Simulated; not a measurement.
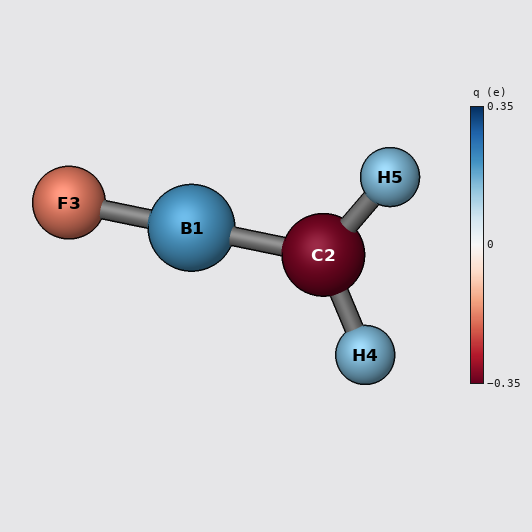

Atoms are coloured by their Mulliken charges. Computed geometry: PBE0-D4/def2-TZVP optimisation. Properties computed with RKS PBE0-D4/def2-TZVP.

### Which atom carries the highest charge (most positive or least negative)?

B1 (0.20 e).

### And the lowest?

C2 (−0.33 e).

Give the Mulliken charges atom by atom.

```
atom  value (e)
  B1       0.20
  C2      −0.33
  F3      −0.18
  H4       0.16
  H5       0.16
```

Mulliken values depend strongly on the basis set and can even reverse the polarity of a bond.

Time and hardware: the PBE0-D4/def2-TZVP vibrational analysis behind this (5 atoms in its input) took 11 s (wall time) on 4 threads of Arm Neoverse V2. The host was shared, and the program was a development build.
